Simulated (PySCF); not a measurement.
**C2H5OSSi (doublet): density, localisation and related maps**

Input file:

```
{"job": {"kind": "epr", "basis": "pcH-1"}, "charge": 0, "multiplicity": 2}
C      1.512584     0.169085     0.650720
C      1.198898     0.737075    -0.577220
O      1.886606     1.018716    -1.520920
S     -0.601605     1.272216    -0.607072
Si    -1.671099    -0.550202    -0.130683
H      0.766044    -0.100223     1.372543
H      2.551061     0.099792     0.928461
H     -1.957381    -0.515322     1.299187
H     -0.809366    -1.667865    -0.487096
H     -2.866859    -0.458616    -0.950446
```

Launched as:

```sh
OMP_NUM_THREADS=1 python probes_run.py task.json out
```

Geometry: GFN2-xTB.

Theory: UKS B3LYP, pcH-1 on C H O S Si, non-relativistic, mean-field spin-orbit, GIAO (PySCF 2.14.0, density-fitted response routines).

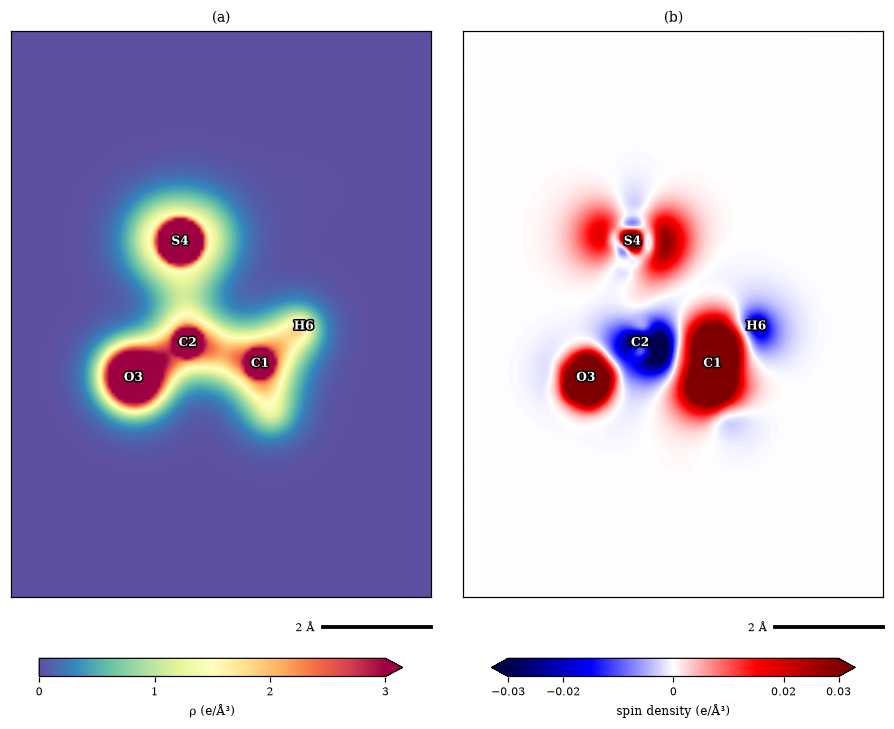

Figure 1. (a) electron density; (b) spin density (α minus β) on the plane of atoms C1, C2 and S4.

> What do the fields say about this system?

- Atoms in the plane: C, O, S and H.
- C–O (1.20 Å): ρ at the midpoint is about 3.4 e/Å³.
- C–C (1.39 Å): ρ is about 2.1 e/Å³ halfway.
- C–S (1.88 Å): ρ at the midpoint is about 1.1 e/Å³.
- C–H (1.07 Å): ρ at the midpoint is about 2.1 e/Å³.
- The unpaired spin (1 electron) lies mostly on C1 (about 0.6), O3 (about 0.2) and S4 (about 0.1), in electrons by Hirshfeld's partition.

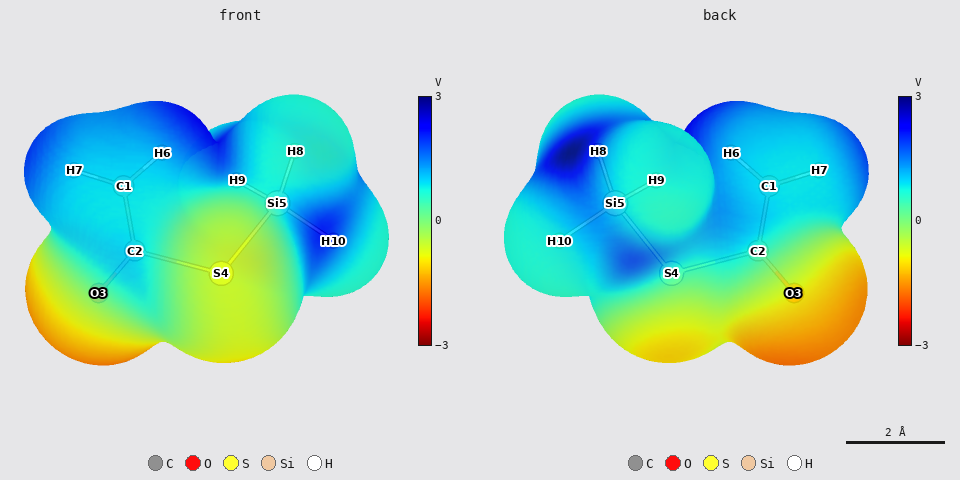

Figure 2. The electrostatic potential painted on the density surface at 0.004 e/bohr³, seen from the front and from behind; red is negative and blue positive.

> Which sites attract a positive test charge, and which a negative one?

A positive charge is drawn to the negative regions and a negative charge to the positive ones. The most negative region (about −1.7 V) lies over O3, the most positive (about +2.8 V) over Si5. O3 is a likely acceptor of a hydrogen bond.

Time and hardware: the PySCF run behind this (10 atoms in its input) took 31 s of wall time on one thread of Arm Neoverse V2, with a peak memory of 0.73 GiB. The host was shared with other jobs, which can slow a run.
